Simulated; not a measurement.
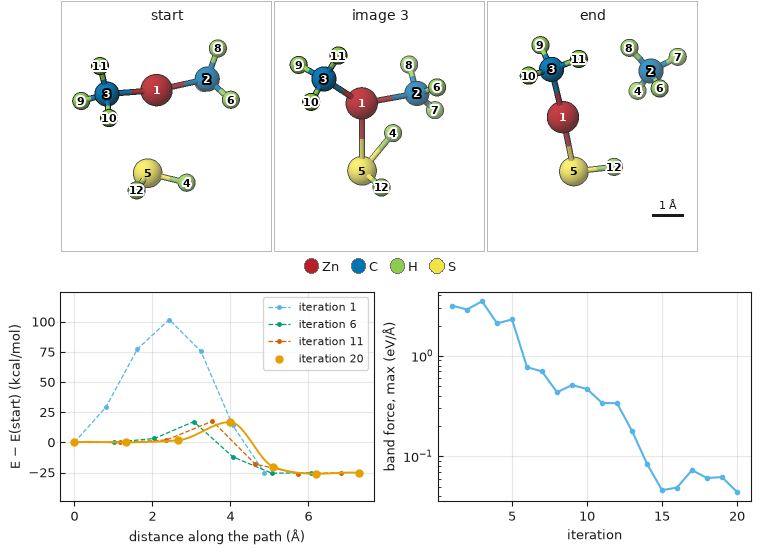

NEB run on C$_{2}$H$_{8}$SZn, made up at the start of C$_{2}$H$_{6}$Zn and H₂S. Images are numbered from 0 (start) to 6 (end). The plot follows the band through its iterations. Style: ball-and-stick. Shown at a tilt.

These are results of RKS PBE0-D4/def2-SVP, not measurements. Settings: 5 movable images; climbing image.

Q: Judge this run.

A: The run is converged, with reservations. The band converged in 20 iterations. The largest component of the band force went from 3.2 to 0.044 eV/Å. The climbing image converged on the top of the path. The largest force component is 0.30 eV/Å at the start and 0.29 eV/Å at the end; unless such forces sit on atoms held in place, that end is no minimum, and the barrier measured from it can be far off. The first iteration put the highest image at 101.9 kcal/mol. The energy climbs by 16.9 kcal/mol to image 3 and then falls by 42.1 kcal/mol, so the end point sits at −25.3 kcal/mol. Image 5 lies below both ends, at −26.0 kcal/mol, so an end isn't at the bottom of its valley.

Limits of the set-up: the start holds two separate molecules, 3.0 Å apart at their closest, whose relative position is a soft coordinate.

Cost: 2.3 min on 8 threads of Arm Neoverse V2, on a shared host.
